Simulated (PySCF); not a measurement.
Spin–spin coupling calculation, with input and output: C2H10AsGa

C2H10AsGa, SMILES C[CH2][GaH2-][AsH3+], computed with HCTH407/def2-SVP indirect spin-spin coupling, non-relativistic, gas phase (PySCF 2.14.0).

The geometry comes from this level: GFN2-xTB. It belongs to a series of runs on one base structure; here: HCTH407/def2-SVP; guess atom.

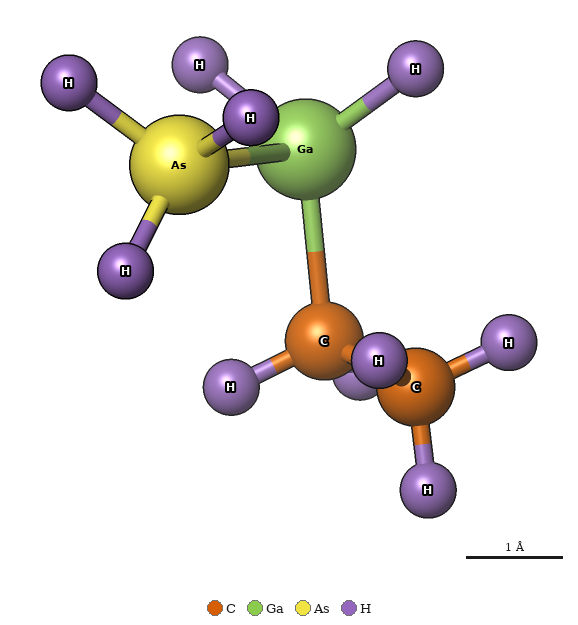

Figure 1. The structure (ball-and-stick view, seen at a tilt). Sticks mark near contacts. Bond lengths as drawn: As–Ga 2.84 Å, As–H 1.49 to 1.50 Å, C–C 1.53 Å, C–Ga 2.03 Å, C–H 1.09 to 1.10 Å and Ga–H 1.58 Å.

The input:
```
{"job": {"kind": "j", "xc": "HCTH407", "basis": "def2-SVP", "scf": {"guess": "atom"}}, "charge": 0, "multiplicity": 1}
C     -1.548886    -0.205188    -0.977598
C     -1.487542    -0.063495     0.549370
Ga     0.021186     1.224701     0.991536
As     2.063131    -0.505749     0.055553
H     -2.318447    -0.911223    -1.291181
H     -1.760754     0.761509    -1.439605
H     -0.582197    -0.554719    -1.367017
H     -1.283731    -1.046300     1.000551
H     -2.473052     0.240803     0.922044
H      0.455466     2.321254    -0.057271
H      0.659489     1.440944     2.418085
H      2.782361    -0.083731    -1.180827
H      3.363405    -0.687909     0.759091
H      2.108892    -1.931370    -0.404898
```

The first line tells a small driver script what to run in PySCF; the rest is the geometry in Å.

Run on 1 CPU thread, shared host.

Launch command:
```bash
OMP_NUM_THREADS=1 python <driver script> task.json out
```

What the program printed:
```
final grid: 102504 points
cycle   1  E = -4244.2750360401  dE =  6.261e-01  |g| = 1.089e+00  |ddm| = 3.671e+00
cycle   2  E = -4243.3292619461  dE =  9.458e-01  |g| = 1.965e+00  |ddm| = 3.942e+00
cycle   3  E = -4244.6069957174  dE = -1.278e+00  |g| = 1.658e-01  |ddm| = 3.225e+00
cycle   4  E = -4244.6151964091  dE = -8.201e-03  |g| = 1.116e-01  |ddm| = 4.786e-01
cycle   5  E = -4244.6190904069  dE = -3.894e-03  |g| = 3.196e-02  |ddm| = 1.648e-01
cycle   6  E = -4244.6193598752  dE = -2.695e-04  |g| = 6.652e-03  |ddm| = 3.655e-02
cycle   7  E = -4244.6193707948  dE = -1.092e-05  |g| = 2.036e-03  |ddm| = 9.029e-03
cycle   8  E = -4244.6193719575  dE = -1.163e-06  |g| = 3.151e-04  |ddm| = 2.684e-03
cycle   9  E = -4244.6193719854  dE = -2.781e-08  |g| = 9.668e-05  |ddm| = 5.399e-04
cycle  10  E = -4244.6193719872  dE = -1.854e-09  |g| = 4.034e-05  |ddm| = 1.525e-04
cycle  11  E = -4244.6193719876  dE = -4.347e-10  |g| = 6.081e-06  |ddm| = 5.510e-05
converged SCF energy = -4244.6193719876

Indirect spin-spin couplings (Hz)
  i      j    bonds     total        FC       PSO       DSO        SD
  0 C    1 C    1     65.944    65.864    -0.161     0.242         -
  0 C    4 H    1    157.399   155.801     0.871     0.727         -
  0 C    5 H    1    152.120   150.483     0.834     0.803         -
  0 C    6 H    1    146.780   144.915     0.961     0.905         -
  0 C    7 H    2     -6.609    -6.843     0.243    -0.009         -
  0 C    8 H    2     -6.562    -6.754     0.243    -0.050         -
  0 C    9 H    3      2.625     2.593     0.007     0.026         -
  0 C   10 H    3      6.127     6.734     0.130    -0.738         -
  0 C   11 H    4     -0.239    -0.148     0.010    -0.100         -
  0 C   12 H    4      0.821     1.279     0.112    -0.571         -
  0 C   13 H    4      0.177     0.168    -0.015     0.025         -
  1 C    4 H    2     -7.274    -7.527     0.318    -0.065         -
  1 C    5 H    2     -6.384    -6.676     0.249     0.044         -
  1 C    6 H    2     -5.943    -6.304     0.248     0.113         -
  1 C    7 H    1    147.266   144.974     1.143     1.150         -
  1 C    8 H    1    155.785   153.628     1.075     1.082         -
  1 C    9 H    2     13.967    14.621     0.013    -0.668         -
  1 C   10 H    2     18.894    19.679    -0.004    -0.780         -
  1 C   11 H    3      1.164     1.491     0.078    -0.405         -
  1 C   12 H    3      1.148     1.612     0.093    -0.558         -
  1 C   13 H    3     -0.567    -0.518     0.029    -0.077         -
  4 H    5 H    2     -9.411    -9.291     2.159    -2.279         -
  4 H    6 H    2     -9.156    -9.247     2.074    -1.982         -
  4 H    7 H    3      2.574     2.213     0.452    -0.092         -
  4 H    8 H    3      2.757     2.478     0.446    -0.167         -
  4 H    9 H    4     -0.546    -0.075     0.753    -1.224         -
  4 H   10 H    4      3.441     4.877     0.716    -2.152         -
  4 H   11 H    5     -0.307     0.121     0.423    -0.851         -
  4 H   12 H    5     -1.513    -0.202     0.550    -1.862         -
  5 H    6 H    2     -9.481    -9.834     2.002    -1.648         -
  5 H    7 H    3      9.964    10.388     1.928    -2.353         -
  5 H    8 H    3      2.300     1.898     0.522    -0.120         -
  5 H    9 H    4      1.280     0.322    -0.498     1.456         -
  5 H   10 H    4     -1.859     0.488     0.488    -2.835         -
  5 H   12 H    5     -1.509     0.061     0.523    -2.093         -
  5 H   13 H    5     -0.324     0.083     0.425    -0.832         -
  6 H    7 H    3      2.601     1.895     0.405     0.302         -
  6 H    8 H    3     10.043    10.428     1.901    -2.286         -
  6 H    9 H    4      0.506     0.125    -0.161     0.542         -
  6 H   10 H    4     -1.477     0.708     0.416    -2.601         -
  6 H   11 H    5      0.622     0.361    -0.510     0.771         -
  6 H   12 H    5     -2.352     0.208     0.337    -2.897         -
  6 H   13 H    5      1.214     0.420    -0.696     1.490         -
  7 H    8 H    2    -11.286   -12.015     1.994    -1.265         -
  7 H    9 H    3      0.379     2.930     0.803    -3.354         -
  7 H   10 H    3     -2.039    -1.077     0.197    -1.159         -
  7 H   11 H    4     -1.357     0.197     0.398    -1.952         -
  7 H   12 H    4     -1.440    -0.063     0.233    -1.611         -
  7 H   13 H    4      0.566     0.220    -0.268     0.615         -
  8 H    9 H    3     -2.459    -0.845     0.555    -2.170         -
  8 H   10 H    3     -2.617    -1.189     0.408    -1.836         -
  8 H   11 H    4     -0.258     0.910     0.622    -1.791         -
  8 H   12 H    4     -1.236     0.145     0.587    -1.968         -
  8 H   13 H    4     -0.604    -0.009     0.567    -1.162         -
  9 H   10 H    2     16.290    19.814     0.485    -4.008         -
  9 H   11 H    3      2.713     2.113    -0.106     0.706         -
  9 H   12 H    3      0.291     1.783     0.354    -1.846         -
  9 H   13 H    3      1.785     4.017     0.513    -2.744         -
 10 H   11 H    3      0.993     2.881     0.427    -2.315         -
 10 H   12 H    3      0.622     0.569     0.034     0.019         -
 10 H   13 H    3     -0.685     1.364     0.470    -2.519         -
 11 H   12 H    2    -15.334   -15.099     0.674    -0.909         -
 11 H   13 H    2    -14.861   -14.690     0.637    -0.809         -
 12 H   13 H    2    -14.786   -14.566     0.658    -0.878         -
```

Summary:

```csv
quantity,value
outcome,converged
total energy,−4244.619372 hartree
HOMO,−6.13 eV
LUMO,−1.31 eV
dipole moment,2.55 D
wall time,24 s
peak memory,0.51 GiB
```

Settings chosen away from the usual ones: HCTH407/def2-SVP; guess atom. Spin–orbit coupling is left out, which matters for the heavy atoms.

Hardware used: one thread of Intel Xeon at 2.7 GHz. The machine was shared with other jobs.
